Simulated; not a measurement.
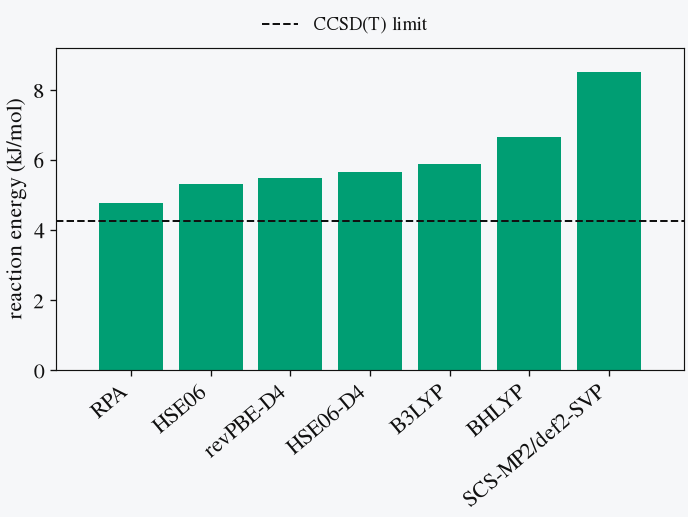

Electronic reaction energy of CH₄OS₂Si (SS[SiH]1CO1) + SiNH₄I (N[SiH2]I) → CH₃IOSi (I[SiH]1CO1) + SiNH₅S₂ (N[SiH2]SS) (SMILES in brackets) at several levels (functionals in def2-TZVPP unless a basis is named), isolated molecules at PBE0-D4 triple-zeta geometries, minima by their frequencies, no zero-point or thermal terms. The line is frozen-core CCSD(T) at the basis limit (MP2 extrapolated from triple and quadruple zeta, plus CCSD(T) less MP2 in a smaller set). RPA holds a correlation term that converges slowly with the basis, so part of the distance to the limit is basis error. No dispersion term is added to HSE06, B3LYP and BHLYP. The distance of SCS-MP2/def2-SVP to the limit includes basis error. Core potentials past Kr.

### What do zero-point energy and temperature add?

Zero-point change −0.5 kJ/mol; at 298.15 K and 1 bar the CCSD(T) limit plus thermal terms gives an enthalpy of reaction of 3.9 and a free energy of 3.4 kJ/mol (harmonic PBE0-D4 modes, ideal gas).

### Give the values.

| level | kJ/mol | less CCSD(T) limit |
| --- | --- | --- |
| RPA | 4.8 | 0.5 |
| HSE06 | 5.3 | 1.1 |
| revPBE-D4 | 5.5 | 1.2 |
| HSE06-D4 | 5.7 | 1.4 |
| B3LYP | 5.9 | 1.6 |
| BHLYP | 6.6 | 2.4 |
| SCS-MP2/def2-SVP | 8.5 | 4.2 |
| CCSD(T) limit | 4.3 | 0.0 |

Known limits of this run: outer-core shells are correlated without core-valence functions, which makes the correlated values less sure; spin-orbit coupling is left out, and with I it can shift these values; one conformer of each flexible molecule.
